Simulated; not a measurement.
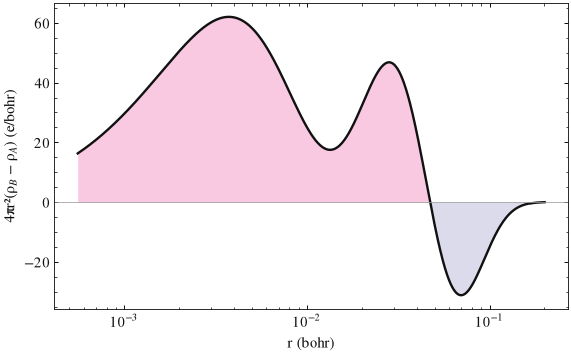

Two nuclei with the same 10 electrons, [Ne], were computed: Sg⁹⁶⁺; Th⁸⁰⁺. All numbers are computed, not measured: Dirac Kohn-Sham, PBE, spin-unpolarised, spherical densities, finite nucleus (the in-house radial solver).

The plot shows the radial density of run B less that of run A; on the logarithmic r axis, areas aren't charges.

**Which run is A and which is B? Where does the charge move?**

A is Th⁸⁰⁺; B is Sg⁹⁶⁺. B holds 1.5 electrons more than A where the difference is positive (most at r = 0.0037 bohr) and 1.5 electrons fewer where it is negative (most at r = 0.070 bohr), with no net change. The larger nuclear charge draws every shell in.

Two timed runs behind this needed 0.04 s of wall time each, on one thread (processor not recorded).
